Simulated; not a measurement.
A series of calculations on CH5NSSi

**1. Relaxation**

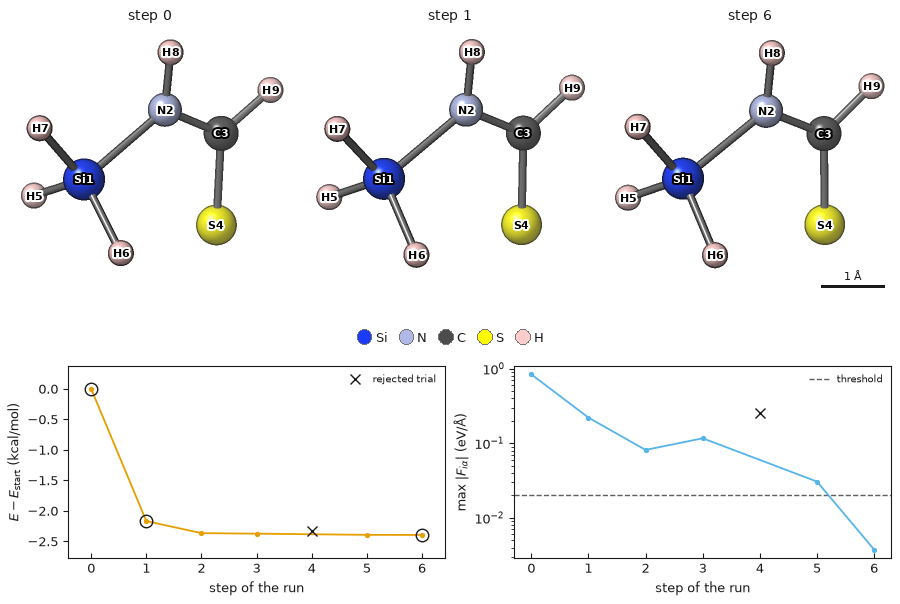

Frames of a relaxation of CH$_{5}$NSSi, marked on the history of the run. Style: ball-and-stick. Shown at a tilt.

The run was meant to prepare an end point of a later path (hydrogen shift) calculation, from a guessed geometry; whether the relaxed structure still is that end point isn't judged here.

The calculation used UKS r2SCAN-D4/6-31G*.

Input file:
```yaml
crystal:
  periodic: [false, false, false]
  atoms:
    - { symbol: Si, position_ang: [-0.64495, 1.05007, 0.079] }
    - { symbol: "N", position_ang: [0.69485, -0.08954, 0.25528] }
    - { symbol: C, position_ang: [0.55133, -1.32799, -0.20796] }
    - { symbol: S, position_ang: [-0.83237, -1.79982, -0.92709] }
    - { symbol: H, position_ang: [-0.89319, 1.25714, -1.34002] }
    - { symbol: H, position_ang: [-1.78404, 0.54703, 0.83239] }
    - { symbol: H, position_ang: [-0.04572, 2.22852, 0.71021] }
    - { symbol: H, position_ang: [1.57212, 0.15292, 0.69128] }
    - { symbol: H, position_ang: [1.38197, -2.01833, -0.09309] }
magnetization:
  spin_polarized: true
basis:
  gaussian: { orbitals: "6-31G*" }
hamiltonian:
  xc: r2scan
  dispersion: d4
relax:
  f_tol: 0.02
  max_steps: 50
```

Launched with:
```bash
dft run input.yaml --threads 2 --pin off --max-ram 3072MiB --backend cpu --events-out ev --progress --plain --runs-dir out
```

What happens along the run?

Answer. The largest move after the best rigid fit is that of S4, 0.17 Å. Largest moves by element: S 0.17 Å, H 0.12 Å, C 0.06 Å, N 0.04 Å, Si 0.03 Å. Some distances before and after: Si1–S4 3.028 → 3.215 Å, Si1–H5 1.455 → 1.481 Å, Si1–H7 1.465 → 1.489 Å, N2–C3 1.330 → 1.351 Å. Among the angles between lasting bonds that change: N2–C3–H9 118.2° → 114.4°, Si1–N2–C3 118.9° → 121.9°, H5–Si1–H6 114.9° → 111.9°. After 5 accepted moves (6 points after the start) the energy has fallen by 2.39 kcal/mol. Largest force component: 0.84 eV/Å at the start, 0.0038 eV/Å at the end. The line search rejected the trial step at point 4 of the run, counted from 0. The run took 22 s on 2 threads of Intel(R) Xeon(R) Platinum 8488C (Sapphire Rapids), with other jobs on the host, peak memory 0.24 GiB. From step 0 to 1: S4 moves most (0.10 Å), energy −2.17 kcal/mol. From step 1 to 6: S4 moves most (0.06 Å), energy −0.23 kcal/mol.

| step | E − E(0), kcal/mol | largest force component, eV/Å | note |
| --- | --- | --- | --- |
| 0 | 0.00 | 0.8411 |  |
| 1 | -2.17 | 0.2209 |  |
| 2 | -2.36 | 0.0814 |  |
| 3 | -2.37 | 0.1167 |  |
| 4 | -2.32 | 0.2515 | rejected |
| 5 | -2.39 | 0.0307 |  |
| 6 | -2.39 | 0.0038 |  |

**2. Relaxation**

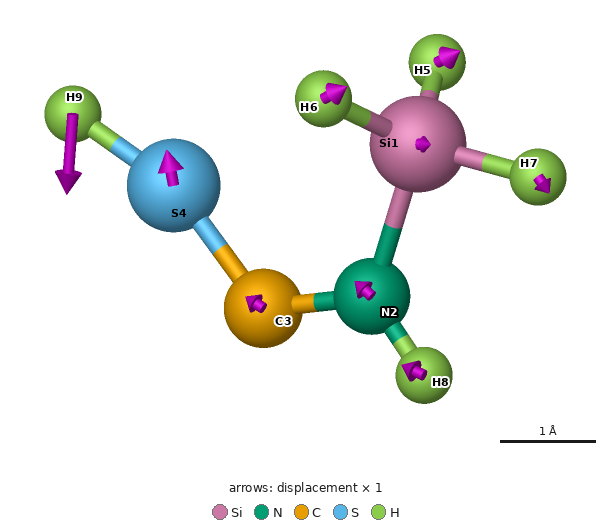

This is a relaxation of CH$_{5}$NSSi. The starting structure is drawn; purple arrows show the displacements, at their true length. The two geometries are superimposed by the best rigid fit.

Style: ball-and-stick. Shown at a tilt.

The run was meant to prepare an end point of a later path (hydrogen shift) calculation, from a guessed geometry; whether the relaxed structure still is that end point isn't judged here.

Computed with UKS r2SCAN-D4/6-31G*.

The input:
```yaml
crystal:
  periodic: [false, false, false]
  atoms:
    - { symbol: Si, position_ang: [-0.64495, 1.05007, 0.079] }
    - { symbol: "N", position_ang: [0.69485, -0.08954, 0.25528] }
    - { symbol: C, position_ang: [0.55133, -1.32799, -0.20796] }
    - { symbol: S, position_ang: [-0.83237, -1.79982, -0.92709] }
    - { symbol: H, position_ang: [-0.89319, 1.25714, -1.34002] }
    - { symbol: H, position_ang: [-1.78404, 0.54703, 0.83239] }
    - { symbol: H, position_ang: [-0.04572, 2.22852, 0.71021] }
    - { symbol: H, position_ang: [1.57212, 0.15292, 0.69128] }
    - { symbol: H, position_ang: [-1.75292, -2.60562, -1.56559] }
magnetization:
  spin_polarized: true
basis:
  gaussian: { orbitals: "6-31G*" }
hamiltonian:
  xc: r2scan
  dispersion: d4
relax:
  f_tol: 0.02
  max_steps: 50
output:
  orbitals: {}
```

Command:
```bash
dft run input.yaml --threads 2 --pin off --max-ram 3072MiB --backend cpu --events-out ev --progress --plain --runs-dir out
```

### What did the optimiser do to the structure, and how much energy did it gain?

The atom that moves furthest after the best rigid fit is H9 (0.88 Å). By element the largest moves are H 0.88 Å, S 0.39 Å, N 0.26 Å, C 0.25 Å, Si 0.16 Å. Near-neighbour distances that change, for instance: Si1–S4 3.028 → 3.204 Å, C3–S4 1.629 → 1.768 Å, S4–H9 1.380 → 1.346 Å, Si1–H5 1.455 → 1.484 Å. Among the angles between lasting bonds that change: C3–S4–H9 160.0° → 95.8°, Si1–N2–C3 118.9° → 133.1°, N2–C3–S4 121.0° → 110.2°. After 11 geometry steps the energy has fallen by 302.9 kJ/mol. Largest force component: 6.4 eV/Å at the start, 0.0065 eV/Å at the end. The run took 47 s on 2 threads of Intel(R) Xeon(R) Platinum 8488C (Sapphire Rapids) (shared host), peak memory 0.26 GiB.

**3. Path**

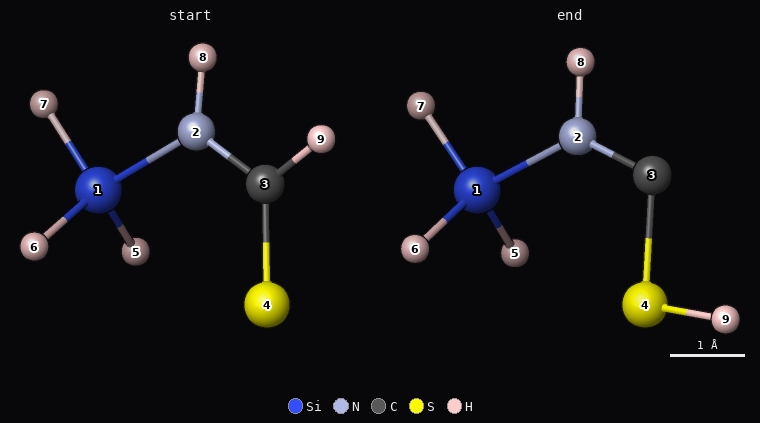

The two relaxed end points of a path for CH₅NSSi. A ball-and-stick model, seen at a tilt.

These are results of an electronic-structure code, UKS r2SCAN-D4/6-31G*, not measurements.

Settings: 7 movable images; climbing image; force threshold 0.05 eV/Å; iteration limit 40.

Start:
```xyz
9

Si   -0.6366    1.0734    0.0899
N     0.6831   -0.1208    0.2399
C     0.5583   -1.3842   -0.2234
S    -0.7965   -1.9589   -0.9653
H    -0.9476    1.3588   -1.3295
H    -1.8375    0.6484    0.8448
H    -0.0315    2.2744    0.7299
H     1.5662    0.1229    0.6809
H     1.4423   -2.0139   -0.0672
```

End:
```xyz
9

Si   -0.6391    1.1473    0.1126
N     0.8242    0.1415    0.3812
C     1.1280   -1.1388    0.0889
S    -0.2362   -1.9205   -0.7193
H    -0.9202    1.2548   -1.3404
H    -1.8021    0.5445    0.8093
H    -0.3142    2.4789    0.6856
H     1.5983    0.6098    0.8476
H     0.3612   -3.1174   -0.8655
```

Predict the minimum-energy path and its barrier.

Answer. Forward barrier 3.31 eV, backward barrier 1.27 eV, with image 5 at the top; the reaction energy is +2.04 eV. A hydrogen atom shifts from one atom to another. Breaking: C3–H9 (1.10 → 1.43 at the top → 2.33 Å). Forming: S4–H9 (2.41 → 1.48 at the top → 1.35 Å). The band is converged. At the top, the vibrational analysis gives one imaginary mode (1567i cm⁻¹), as a transition state must have.

Energies of the converged images:

| image | path (Å) | E (eV) |
| --- | --- | --- |
| 0 | 0.00 | 0.000 |
| 1 | 0.26 | 0.091 |
| 2 | 0.52 | 0.578 |
| 3 | 0.78 | 1.569 |
| 4 | 1.04 | 2.772 |
| 5 | 1.30 | 3.311 |
| 6 | 1.63 | 2.784 |
| 7 | 1.95 | 2.201 |
| 8 | 2.28 | 2.040 |

The geometry at the top of the path:

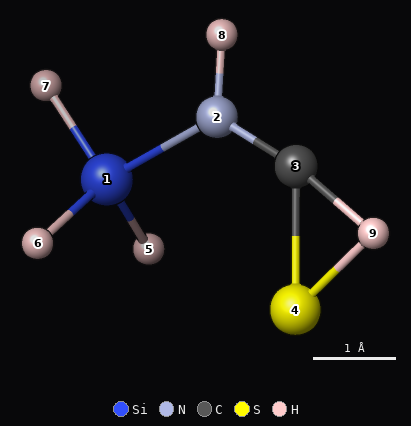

The run took 3 min on 2 threads of Intel(R) Xeon(R) Platinum 8488C (Sapphire Rapids) (shared host), peak memory 0.22 GiB.
